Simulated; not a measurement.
# Geometry relaxation, with input and output: MoRu3W (part 1 of 3)

System: MoRu3W (R-3m, 5 atoms in the cell).
Method: DFT PBE, scalar-relativistic, plane waves, PAW, spin-polarised.

The structure was made by a generator, so it may or may not be a known phase. Figures and captions count atoms from 1; the log counts them from 0 in places.

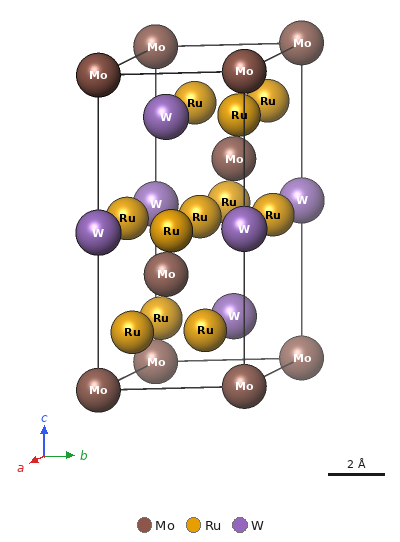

**Figure 1.** The starting structure (spheres-only view of the cell 3 times as large as that of the calculation, set on its symmetry axes, seen slightly off an axis). An atom can appear more than once, as a periodic image.

### Input file
```yaml
crystal:
  lattice:
    - [2.6606120456, 1.5361050807, 3.8880217045]
    - [-2.6606120456, 1.5361050807, 3.8880217045]
    - [0.0, -3.0722101615, 3.8880217045]
  atoms:
    - { symbol: Mo, position: [0.0, 0.0, 0.0] }
    - { symbol: Ru, position: [0.0, 0.0, 0.5], spin: 0.21 }
    - { symbol: Ru, position: [0.5, 0.0, 0.0], spin: 0.21 }
    - { symbol: Ru, position: [0.0, 0.5, 0.0], spin: 0.21 }
    - { symbol: W, position: [0.5, 0.5, 0.5], spin: -0.58 }
basis:
  ecutwfc: 420
kpoints:
  mp_grid: { grid: [12, 12, 12] }
hamiltonian:
  xc: pbe
scf:
  occupations: { method: gaussian, width: 0.1 }
output:
  forces: true
  stress: true
  eigenvalues: true
  populations: true
  write_density: true
  write_potential: true
  elf: true
  volumetric_format: npy
magnetization:
  spin_polarized: true
relax:
  adjacent_minimum: "off"
  f_tol: 0.01
  max_steps: 80
  cell: { stress_tol: 0.05 }
```

Machine: 1 thread of Intel Xeon @ 2.70GHz, 189 GiB of memory available, shared host.

Launched with:
```bash
dft run input.yaml --threads 1 --pin off --max-ram 2560MiB --backend cpu --events-out ev --progress --plain --runs-dir out
```

### Output
```
Engine: dft, x86_64-unknown-linux-gnu
Pseudopotentials: kind: paw
Pseudopotential: Mo, paw, valence charge 14, recommended cutoff 420 eV (normal), Mo.paw
Pseudopotential: Ru, paw, valence charge 16, recommended cutoff 420 eV (normal), Ru.paw
Pseudopotential: W, paw, valence charge 14, recommended cutoff 420 eV (normal), W.paw
Functional definition: PBE
  parameter kappa = 0.804
  parameter beta = 0.06672455060314922
  exchange = pbe_x(kappa = kappa, mu = beta*pi^2/3)
  correlation = pbe_c(beta = beta)
Crystal: 5 atoms, lattice volume = 95.342 Å³
Basis set: ecut = 420 eV, 1873 PW (Γ), exchange–correlation on 72×72×72 points (8 copies of the dense FFT grid, shifted against one another)
Bands: 47, of which v1, the nominal top of the filled ones, is band 38 counted from 1 (37 counted from 0)
Symmetry: 12 space group operations
Space group: R-3m (ITA 166), of the structure as read, at distance tolerance 4.6e-5 Å
Magnetic group: BNS 166.97 (UNI 1327), of the structure as read, at distance tolerance 4.6e-5 Å
k-points: 189 of 1728
Non-local potential: Mo, projectors of the file, l = 0: 3, l = 1: 2, l = 2: 2, l = 3: 1
Non-local potential: Ru, projectors of the file, l = 0: 3, l = 1: 2, l = 2: 2, l = 3: 1
Non-local potential: W, projectors of the file, l = 0: 3, l = 1: 2, l = 2: 2, l = 3: 1
PAW form: soft (Blöchl's): semilocal exchange-correlation on the pseudo side does not see the compensation charge
PAW one-centre angular grid: Mo, 590 points (default); XC on 64 Gauss nodes
PAW one-centre angular grid: Ru, 590 points (default); XC on 64 Gauss nodes
PAW one-centre angular grid: W, 590 points (default); XC on 64 Gauss nodes
Initial density: superposition of atomic densities (chi_scale 0.1, normalization cell)
Starting moments: Σ|m| = 1.21 μB on 4 of 5 sites
Initial wavefunctions: pseudopotential atomic-orbital guess
Functional: x = pbe(κ = 0.804, μ = 0.2195149727645171), c = pbe(β = 0.06672455060314922)
SCF iter   1: F=—  HF=-32973.713287 eV  |F-HF|=—  |Δ(HF+E_count)|=         —  Δρ=4.33e-2 (↑4.33e-2 ↓4.23e-2)  dr2=7.35e0  dr2_m=1.08e-2  M=0.022 μB ∫|m|=0.963 μB  β_m=0.30  ethr=3.10e-3  ⟨swp⟩=5.3  Hψ=68162  notcnv=0
Mixer restart at iter 1: flushing history
preconditioner: auto → Kerker (q_TF=auto, 2.627 Å⁻¹)  [metal: Δε(μ)=0.003 eV  Ē_g=4.562 eV  σ=0.100 eV  W_gap=0.01  n_scr=26 (ndim 8)  ℏωp=22.8 eV  f_vac=0.000  D(μ)=7.02/eV (n_scr^D=76)]
spin=Collinear: Kerker preconditioning applied to the charge; magnetization (m = ρ↑ − ρ↓) channel mixes plain (no charge-response kernel on spin).
SCF iter   2: F=—  HF=-32971.521000 eV  |F-HF|=—  |Δ(HF+E_count)|=    2.19e0  Δρ=2.89e-2 (↑2.89e-2 ↓2.88e-2)  dr2=3.16e0  dr2_m=6.36e-3  M=0.053 μB ∫|m|=0.942 μB  β_m=0.57  ethr=3.10e-3  ⟨swp⟩=3.0  Hψ=31272  notcnv=0  defer=596
SCF iter   3: F=—  HF=-32970.333463 eV  |F-HF|=—  |Δ(HF+E_count)|=    1.19e0  Δρ=7.72e-3 (↑7.60e-3 ↓7.72e-3)  dr2=3.57e-1  dr2_m=1.30e-3  M=0.099 μB ∫|m|=0.904 μB  β_m=0.79  ethr=3.10e-3  ⟨swp⟩=2.7  Hψ=32415  notcnv=0  defer=596
SCF iter   4: F=—  HF=-32970.252465 eV  |F-HF|=—  |Δ(HF+E_count)|=   8.10e-2  Δρ=4.46e-3 (↑4.15e-3 ↓4.46e-3)  dr2=8.99e-2  dr2_m=1.12e-3  M=0.068 μB ∫|m|=0.906 μB  β_m=0.69  ethr=4.70e-4  ⟨swp⟩=2.2  Hψ=28480  notcnv=0  defer=627
SCF iter   5: F=—  HF=-32970.288604 eV  |F-HF|=—  |Δ(HF+E_count)|=         —  Δρ=3.79e-3 (↑1.71e-3 ↓3.79e-3)  dr2=3.89e-2  dr2_m=2.73e-3  M=-0.016 μB ∫|m|=0.956 μB  β_m=0.69  ethr=1.18e-4  ⟨swp⟩=2.0  Hψ=26977  notcnv=0  defer=618
Mixer restart at iter 5: flushing history
SCF iter   6: F=—  HF=-32970.308541 eV  |F-HF|=—  |Δ(HF+E_count)|=   1.99e-2  Δρ=3.04e-3 (↑1.09e-3 ↓3.04e-3)  dr2=1.47e-2  dr2_m=2.55e-3  M=-0.069 μB ∫|m|=1.028 μB  β_m=0.84  ethr=5.12e-5  ⟨swp⟩=2.0  Hψ=25498  notcnv=0  defer=623
SCF iter   7: F=—  HF=-32970.312063 eV  |F-HF|=—  |Δ(HF+E_count)|=   3.52e-3  Δρ=1.85e-3 (↑1.54e-3 ↓1.85e-3)  dr2=8.21e-3  dr2_m=1.35e-3  M=-0.137 μB ∫|m|=1.150 μB  β_m=0.84  ethr=1.93e-5  ⟨swp⟩=2.0  Hψ=28053  notcnv=0  defer=620
SCF iter   8: F=—  HF=-32970.313655 eV  |F-HF|=—  |Δ(HF+E_count)|=   1.59e-3  Δρ=1.12e-3 (↑1.12e-3 ↓6.83e-4)  dr2=2.70e-3  dr2_m=4.71e-4  M=-0.152 μB ∫|m|=1.213 μB  β_m=0.92  ethr=1.08e-5  ⟨swp⟩=2.0  Hψ=25542  notcnv=0  defer=623
SCF iter   9: F=—  HF=-32970.314770 eV  |F-HF|=—  |Δ(HF+E_count)|=   1.12e-3  Δρ=8.86e-4 (↑5.51e-4 ↓8.86e-4)  dr2=2.23e-4  dr2_m=4.22e-4  M=-0.155 μB ∫|m|=1.250 μB  β_m=0.79  ethr=3.55e-6  ⟨swp⟩=2.0  Hψ=25469  notcnv=0  defer=622
SCF iter  10: F=—  HF=-32970.315190 eV  |F-HF|=—  |Δ(HF+E_count)|=   4.20e-4  Δρ=3.32e-4 (↑1.81e-4 ↓3.32e-4)  dr2=1.49e-4  dr2_m=4.79e-5  M=-0.162 μB ∫|m|=1.340 μB  β_m=0.98  ethr=2.94e-7  ⟨swp⟩=2.7  Hψ=34045  notcnv=0  defer=624
SCF iter  11: F=—  HF=-32970.315196 eV  |F-HF|=—  |Δ(HF+E_count)|=   5.35e-6  Δρ=1.79e-4 (↑1.50e-4 ↓1.79e-4)  dr2=3.67e-6  dr2_m=2.32e-5  M=-0.151 μB ∫|m|=1.353 μB  β_m=0.99  ethr=1.96e-7  ⟨swp⟩=2.0  Hψ=23841  notcnv=0  defer=622
SCF iter  12: F=—  HF=-32970.315211 eV  |F-HF|=—  |Δ(HF+E_count)|=   1.57e-5  Δρ=8.10e-5 (↑8.10e-5 ↓7.24e-5)  dr2=3.42e-6  dr2_m=4.79e-6  M=-0.138 μB ∫|m|=1.379 μB  β_m=1.00  ethr=4.83e-9  ⟨swp⟩=3.0  Hψ=37924  notcnv=0  defer=622
SCF iter  13: F=—  HF=-32970.315216 eV  |F-HF|=—  |Δ(HF+E_count)|=   4.33e-6  Δρ=2.89e-5 (↑2.89e-5 ↓2.33e-5)  dr2=1.22e-6  dr2_m=4.25e-7  M=-0.127 μB ∫|m|=1.395 μB  β_m=1.00  ethr=4.51e-9  ⟨swp⟩=2.5  Hψ=33790  notcnv=0  defer=622
SCF iter  14: F=—  HF=-32970.315216 eV  |F-HF|=—  |Δ(HF+E_count)|=   5.64e-7  Δρ=8.11e-6 (↑6.91e-6 ↓8.11e-6)  dr2=6.93e-8  dr2_m=4.02e-8  M=-0.125 μB ∫|m|=1.397 μB  β_m=1.00  ethr=1.60e-9  ⟨swp⟩=2.0  Hψ=28343  notcnv=0  defer=622
SCF iter  15: F=—  HF=-32970.315216 eV  |F-HF|=—  |Δ(HF+E_count)|=   5.61e-8  Δρ=3.90e-6 (↑3.90e-6 ↓2.47e-6)  dr2=2.69e-8  dr2_m=6.18e-9  M=-0.125 μB ∫|m|=1.398 μB  β_m=1.00  ethr=9.12e-11  ⟨swp⟩=2.0  Hψ=30836  notcnv=0  defer=622
SCF iter  16: F=—  HF=-32970.315216 eV  |F-HF|=—  |Δ(HF+E_count)|=   1.02e-8  Δρ=1.11e-6 (↑9.65e-7 ↓1.11e-6)  dr2=5.49e-10  dr2_m=8.01e-10  M=-0.125 μB ∫|m|=1.398 μB  β_m=1.00  ethr=3.53e-11  ⟨swp⟩=2.0  Hψ=25647  notcnv=0  defer=622
SCF iter  17: F=-32970.315216 eV  HF=-32970.315216 eV  |F-HF|=1.62e-9  |Δ(HF+E_count)|=   1.22e-9  Δρ=5.86e-7 (↑4.06e-7 ↓5.86e-7)  dr2=1.81e-9  dr2_m=1.75e-11  M=-0.125 μB ∫|m|=1.398 μB  ethr=1.00e-12  ⟨swp⟩=11.4  Hψ=108609  notcnv=0
SCF 1 converged in 17 iterations: F = -32970.315216 eV  dr2 = 1.81e-9
  greatest PAW one-centre occupation: 1.000 electrons in one spin orbital (limit 2), on the W atom at site 4 (counted from 0), in its partial waves of l = 0
relax step   1: F+E_penalty+E_count = -32970.31521623 eV  Δ(F+E_penalty+E_count) = +0.000e0 eV  max|allowed force component| = 1.156e-28 eV/Å  Δτ_max = 0.0000 Å  P = +0.528 GPa  Ω = 95.342 Å³  (17 SCF iters, dr2 threshold 1.00e-7 eV, accepted)
Crystal: 5 atoms, lattice volume = 95.873 Å³
Basis set: ecut = 420 eV, 1885 PW (Γ), exchange–correlation on 72×72×72 points (8 copies of the dense FFT grid, shifted against one another)
Initial density: handed on by an earlier stage of this run
Starting moments: Σ|m| = 1.21 μB on 4 of 5 sites; this step starts from the density that it was given
Initial wavefunctions: those handed on with the density
iter 1 solved again at ethr=2.82e-6 eV; its pass at ethr=3.10e-3 eV (dr2=2.14e-3 eV) is discarded
SCF iter   1: F=—  HF=-32970.316950 eV  |F-HF|=—  |Δ(HF+E_count)|=         —  Δρ=6.08e-4 (↑6.08e-4 ↓5.90e-4)  dr2=1.94e-3  dr2_m=1.11e-4  M=-0.123 μB ∫|m|=1.425 μB  β_m=0.65  ethr=2.82e-6  ⟨swp⟩=3.0  Hψ=74025  notcnv=0
preconditioner: auto → Kerker (q_TF=auto, 1.983 Å⁻¹)  [metal: Δε(μ)=0.001 eV  Ē_g=4.143 eV  σ=0.100 eV  W_gap=0.00  n_scr=14 (ndim 8)  ℏωp=22.8 eV  f_vac=0.000  D(μ)=7.17/eV (n_scr^D=76)]
spin=Collinear: Kerker preconditioning applied to the charge; magnetization (m = ρ↑ − ρ↓) channel mixes plain (no charge-response kernel on spin).
SCF iter   2: F=—  HF=-32970.316469 eV  |F-HF|=—  |Δ(HF+E_count)|=   4.80e-4  Δρ=5.21e-4 (↑3.96e-4 ↓5.21e-4)  dr2=1.14e-3  dr2_m=3.74e-5  M=-0.118 μB ∫|m|=1.433 μB  β_m=0.36  ethr=2.55e-6  ⟨swp⟩=2.0  Hψ=24791  notcnv=0
SCF iter   3: F=—  HF=-32970.316657 eV  |F-HF|=—  |Δ(HF+E_count)|=   1.87e-4  Δρ=2.95e-4 (↑2.12e-4 ↓2.95e-4)  dr2=5.03e-5  dr2_m=4.07e-5  M=-0.118 μB ∫|m|=1.435 μB  β_m=0.52  ethr=1.50e-6  ⟨swp⟩=2.0  Hψ=22725  notcnv=0
SCF iter   4: F=—  HF=-32970.316922 eV  |F-HF|=—  |Δ(HF+E_count)|=   2.65e-4  Δρ=1.71e-4 (↑7.23e-5 ↓1.71e-4)  dr2=2.47e-5  dr2_m=1.14e-5  M=-0.112 μB ∫|m|=1.446 μB  β_m=0.84  ethr=6.61e-8  ⟨swp⟩=2.0  Hψ=28611  notcnv=0
SCF iter   5: F=—  HF=-32970.316999 eV  |F-HF|=—  |Δ(HF+E_count)|=   7.71e-5  Δρ=6.79e-5 (↑6.79e-5 ↓6.27e-5)  dr2=6.82e-6  dr2_m=2.75e-6  M=-0.107 μB ∫|m|=1.457 μB  β_m=0.92  ethr=3.25e-8  ⟨swp⟩=2.3  Hψ=33895  notcnv=0
SCF iter   6: F=—  HF=-32970.316994 eV  |F-HF|=—  |Δ(HF+E_count)|=   4.57e-6  Δρ=4.12e-5 (↑4.12e-5 ↓2.79e-5)  dr2=4.43e-6  dr2_m=5.73e-7  M=-0.103 μB ∫|m|=1.465 μB  β_m=0.91  ethr=8.98e-9  ⟨swp⟩=2.3  Hψ=29796  notcnv=0
SCF iter   7: F=—  HF=-32970.316993 eV  |F-HF|=—  |Δ(HF+E_count)|=   1.64e-6  Δρ=3.96e-5 (↑3.96e-5 ↓1.83e-5)  dr2=5.09e-6  dr2_m=2.29e-7  M=-0.101 μB ∫|m|=1.468 μB  β_m=0.96  ethr=5.83e-9  ⟨swp⟩=2.0  Hψ=26440  notcnv=0
SCF iter   8: F=—  HF=-32970.316998 eV  |F-HF|=—  |Δ(HF+E_count)|=   5.47e-6  Δρ=3.15e-5 (↑3.15e-5 ↓1.07e-5)  dr2=2.09e-6  dr2_m=2.34e-7  M=-0.100 μB ∫|m|=1.468 μB  β_m=0.79  ethr=5.83e-9  ⟨swp⟩=2.0  Hψ=24634  notcnv=0
SCF iter   9: F=—  HF=-32970.316999 eV  |F-HF|=—  |Δ(HF+E_count)|=   1.03e-6  Δρ=7.88e-6 (↑6.17e-6 ↓7.88e-6)  dr2=3.67e-7  dr2_m=2.78e-9  M=-0.098 μB ∫|m|=1.471 μB  β_m=0.98  ethr=2.75e-9  ⟨swp⟩=2.9  Hψ=34023  notcnv=0
SCF iter  10: F=—  HF=-32970.317000 eV  |F-HF|=—  |Δ(HF+E_count)|=   7.01e-7  Δρ=4.00e-6 (↑2.38e-6 ↓4.00e-6)  dr2=7.75e-8  dr2_m=1.38e-9  M=-0.098 μB ∫|m|=1.471 μB  β_m=0.99  ethr=4.83e-10  ⟨swp⟩=2.0  Hψ=27027  notcnv=0
SCF iter  11: F=-32970.317000 eV  HF=-32970.317000 eV  |F-HF|=7.18e-8  |Δ(HF+E_count)|=   1.21e-7  Δρ=3.71e-6 (↑2.62e-6 ↓3.71e-6)  dr2=7.87e-8  dr2_m=6.33e-10  M=-0.098 μB ∫|m|=1.472 μB  ethr=1.02e-10  ⟨swp⟩=6.7  Hψ=115929  notcnv=0
SCF 2 converged in 11 iterations: F = -32970.317000 eV  dr2 = 7.87e-8
relax step   2: F+E_penalty+E_count = -32970.31699995 eV  Δ(F+E_penalty+E_count) = -1.784e-3 eV  max|allowed force component| = 3.366e-29 eV/Å  Δτ_max = 0.0000 Å  P = -0.202 GPa  Ω = 95.873 Å³  energy of the carried Pulay correction = -1.807e-4 eV  (11 SCF iters, dr2 threshold 5.00e-7 eV, accepted)
Crystal: 5 atoms, lattice volume = 95.861 Å³
iter 1 solved again at ethr=2.22e-7 eV; its pass at ethr=3.10e-3 eV (dr2=1.69e-4 eV) is discarded
SCF iter   1: F=—  HF=-32970.317351 eV  |F-HF|=—  |Δ(HF+E_count)|=         —  Δρ=2.30e-4 (↑1.85e-4 ↓2.30e-4)  dr2=1.19e-4  dr2_m=4.77e-6  M=-0.097 μB ∫|m|=1.469 μB  β_m=0.65  ethr=2.22e-7  ⟨swp⟩=3.0  Hψ=79513  notcnv=0
preconditioner: auto → Kerker (q_TF=auto, 1.983 Å⁻¹)  [metal: Δε(μ)=0.003 eV  Ē_g=4.149 eV  σ=0.100 eV  W_gap=0.02  n_scr=14 (ndim 8)  ℏωp=22.8 eV  f_vac=0.000  D(μ)=7.09/eV (n_scr^D=76)]
spin=Collinear: Kerker preconditioning applied to the charge; magnetization (m = ρ↑ − ρ↓) channel mixes plain (no charge-response kernel on spin).
SCF iter   2: F=—  HF=-32970.317397 eV  |F-HF|=—  |Δ(HF+E_count)|=   4.60e-5  Δρ=1.01e-4 (↑8.14e-5 ↓1.01e-4)  dr2=2.01e-5  dr2_m=8.55e-7  M=-0.097 μB ∫|m|=1.469 μB  β_m=0.63  ethr=1.57e-7  ⟨swp⟩=2.1  Hψ=22884  notcnv=0
SCF iter   3: F=—  HF=-32970.317413 eV  |F-HF|=—  |Δ(HF+E_count)|=   1.66e-5  Δρ=4.10e-5 (↑3.23e-5 ↓4.10e-5)  dr2=1.33e-5  dr2_m=7.26e-8  M=-0.097 μB ∫|m|=1.469 μB  β_m=0.68  ethr=2.64e-8  ⟨swp⟩=2.0  Hψ=24635  notcnv=0
SCF iter   4: F=—  HF=-32970.317415 eV  |F-HF|=—  |Δ(HF+E_count)|=   1.11e-6  Δρ=1.65e-5 (↑1.65e-5 ↓1.49e-5)  dr2=1.40e-6  dr2_m=2.51e-8  M=-0.097 μB ∫|m|=1.468 μB  β_m=0.78  ethr=1.75e-8  ⟨swp⟩=2.0  Hψ=24527  notcnv=0
SCF iter   5: F=—  HF=-32970.317414 eV  |F-HF|=—  |Δ(HF+E_count)|=   1.09e-7  Δρ=7.65e-6 (↑6.11e-6 ↓7.65e-6)  dr2=1.22e-7  dr2_m=1.45e-8  M=-0.097 μB ∫|m|=1.468 μB  β_m=0.81  ethr=1.84e-9  ⟨swp⟩=2.0  Hψ=25387  notcnv=0
SCF iter   6: F=—  HF=-32970.317415 eV  |F-HF|=—  |Δ(HF+E_count)|=   2.45e-7  Δρ=6.17e-6 (↑3.59e-6 ↓6.17e-6)  dr2=8.87e-8  dr2_m=1.31e-8  M=-0.097 μB ∫|m|=1.468 μB  β_m=0.91  ethr=1.61e-10  ⟨swp⟩=2.0  Hψ=30977  notcnv=0
SCF iter   7: F=—  HF=-32970.317415 eV  |F-HF|=—  |Δ(HF+E_count)|=   1.50e-7  Δρ=4.04e-6 (↑1.56e-6 ↓4.04e-6)  dr2=1.53e-8  dr2_m=6.47e-9  M=-0.097 μB ∫|m|=1.468 μB  β_m=0.95  ethr=1.17e-10  ⟨swp⟩=2.0  Hψ=26954  notcnv=0
SCF iter   8: F=—  HF=-32970.317415 eV  |F-HF|=—  |Δ(HF+E_count)|=   2.22e-9  Δρ=1.85e-6 (↑1.85e-6 ↓1.52e-6)  dr2=1.32e-8  dr2_m=1.36e-9  M=-0.097 μB ∫|m|=1.467 μB  β_m=0.98  ethr=2.02e-11  ⟨swp⟩=3.0  Hψ=38098  notcnv=0
SCF iter   9: F=—  HF=-32970.317415 eV  |F-HF|=—  |Δ(HF+E_count)|=   1.50e-8  Δρ=1.32e-6 (↑1.32e-6 ↓1.08e-6)  dr2=6.65e-9  dr2_m=6.91e-10  M=-0.097 μB ∫|m|=1.467 μB  β_m=0.99  ethr=1.73e-11  ⟨swp⟩=2.0  Hψ=25234  notcnv=0
SCF iter  10: F=-32970.317415 eV  HF=-32970.317415 eV  |F-HF|=1.09e-8  |Δ(HF+E_count)|=   7.12e-9  Δρ=1.35e-6 (↑9.16e-7 ↓1.35e-6)  dr2=1.19e-8  dr2_m=2.13e-10  M=-0.097 μB ∫|m|=1.467 μB  ethr=8.75e-12  ⟨swp⟩=6.0  Hψ=101999  notcnv=0
SCF 3 converged in 10 iterations: F = -32970.317415 eV  dr2 = 1.19e-8
relax step   3: F+E_penalty+E_count = -32970.31741487 eV  Δ(F+E_penalty+E_count) = -4.149e-4 eV  max|allowed force component| = 1.018e-29 eV/Å  Δτ_max = 0.0000 Å  P = +0.046 GPa  Ω = 95.861 Å³  energy of the carried Pulay correction = -1.767e-4 eV  (10 SCF iters, dr2 threshold 3.61e-7 eV, accepted)
Crystal: 5 atoms, lattice volume = 95.871 Å³
iter 1 solved again at ethr=2.89e-9 eV; its pass at ethr=3.10e-3 eV (dr2=2.20e-6 eV) is discarded
```

The PBE cell relaxation behind this (5 atoms in its input) took 8.8 min of wall time on one thread of Intel Xeon at 2.7 GHz. The machine was shared, and the program was a development build.
